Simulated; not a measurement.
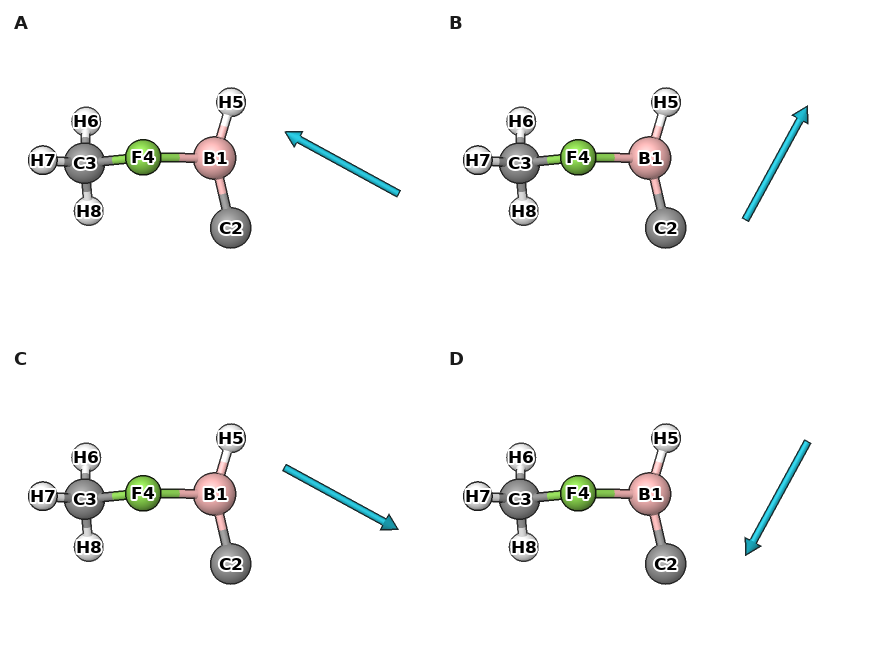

The same molecule four times, each with an arrow. The computed structure is the end point of a PBE0-D4/def2-TZVP optimisation. No frequency run is at hand to confirm it as a minimum. Properties computed with RKS PBE0-D4/def2-TZVP.

Question: Which arrow points along the dipole moment, from the negative to the positive end?

Answer: A. The dipole moment is 6.15 D; it points from the side of C2 to the side of H7 (the outermost atoms at the two ends).

Run time: the PBE0-D4/def2-TZVP run behind this (8 atoms in its input) took 22 s (wall time) on 2 threads of Arm Neoverse V1. The host was shared with other jobs. The program was a development build.
